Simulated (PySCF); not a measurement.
# C$_{9}$H$_{11}$AlO$_{2}$ (AlMe2(trop)): what the fields show

```xyz
23

Al    1.7027    0.0145    1.1762
C     1.4404   -0.0051    3.1169
H     0.3776    0.0922    3.3944
H     1.9852    0.8149    3.6146
H     1.8083   -0.9456    3.5619
C     3.4723    0.0431    0.3406
H     3.4202   -0.0817   -0.7537
H     4.1238   -0.7567    0.7316
H     3.9914    0.9974    0.5353
O     0.5506    1.2559    0.3511
C    -0.4148    0.7343   -0.3109
C    -1.3574    1.5598   -0.9469
C    -2.4734    1.2274   -1.7061
C    -2.9762   -0.0245   -2.0562
C    -2.4508   -1.2682   -1.7094
C    -1.3295   -1.5813   -0.9508
C    -0.4021   -0.7403   -0.3118
O     0.5707   -1.2467    0.3502
H    -1.1532    2.6239   -0.8004
H    -3.0401    2.0842   -2.0837
H    -3.8808   -0.0320   -2.6690
H    -3.0018   -2.1341   -2.0894
H    -1.1058   -2.6417   -0.8064
```

Geometry: PBE0-D3(BJ)/def2-SVP.

Computed with PySCF, PBE0/pcSseg-1 Al:pcSseg-2, SCF density, gas phase, non-relativistic.

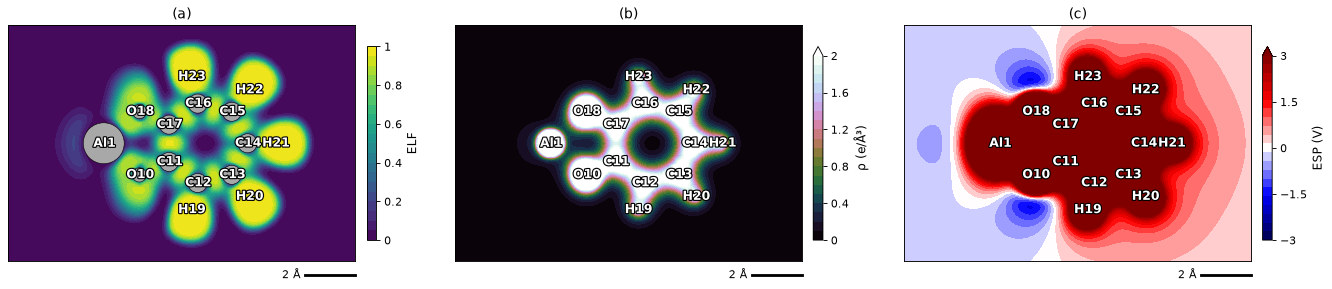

Figure 1. (a) electron localisation function; (b) total electron density; (c) molecular electrostatic potential on the plane of atoms O10, C11 and C12. Grey discs cover the atomic cores in the ELF map.

> Read the bonding off the picture.

- The section cuts through Al, O, C and H sites.
- C–O (1.28 Å): the density is about 2.8 e/Å³ at the midpoint; the ELF peaks at about 0.85 between the atoms (a short, strongly polar bond).
- C–C (1.39 Å): ρ at the midpoint is about 2.1 e/Å³; the ELF peaks at about 0.95 between the atoms, as expected for localised, covalent bonding.
- Al–O (1.88 Å): ρ is about 0.61 e/Å³ halfway; the ELF peaks at about 0.90 in the valence shell of O, 0.6 Å from its nucleus, and is about 0.60 at the midpoint.
- C–H (1.09 Å): ρ at the midpoint is about 2 e/Å³; the ELF climbs to about 1 towards the hydrogen, as it does in any bond to H (an ordinary covalent bond to hydrogen).
- C–C (1.47 Å): ρ is about 1.9 e/Å³ halfway; the ELF peaks at about 0.95 between the atoms, as expected for a shared electron pair.
- The ELF also peaks beside O10 and O18, away from the bonds: lone-pair regions.
- In this plane, outside the dense part of the molecule, the potential is most negative (−1.6 V) near O10 and O18.

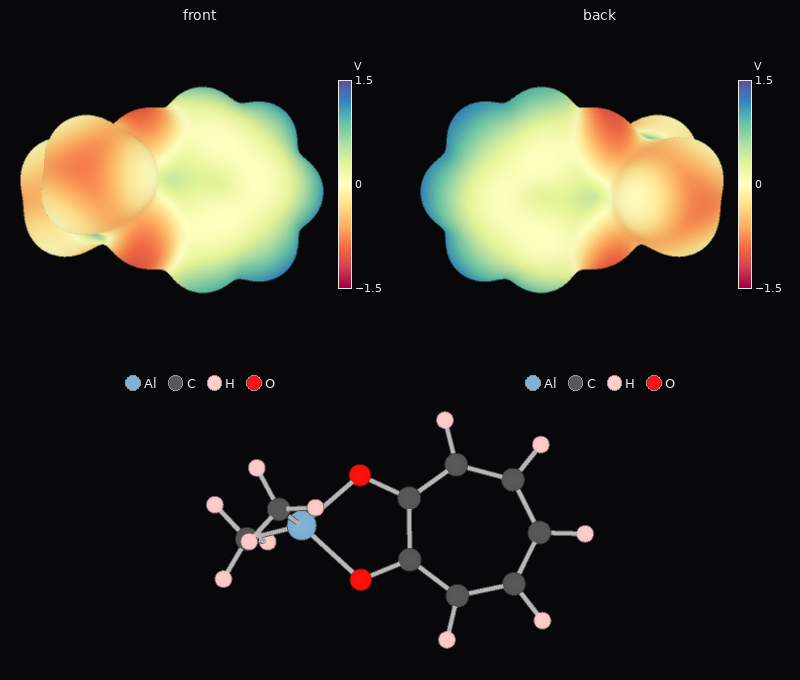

Figure 2. The molecular electrostatic potential painted on the density surface at 0.001 e/bohr³, seen from the front and from behind; the colour scale runs from red (negative) to blue (positive). The bare structure is drawn below in the same view.

> Describe the electrostatic potential map.

The most negative region (about −1.0 V) lies over O10 and O18, the most positive (about +1.2 V) over H20, H21 and H22.

> What dipole moment does the calculation give?

Its dipole moment is 5.34 D.

The PBE0/pcSseg-1 Al:pcSseg-2 NMR shielding run behind this (23 atoms in its input) took 65 s on 2 threads of Intel Xeon Platinum 8488C, with a peak memory of 2.6 GiB. The host was shared with other jobs.
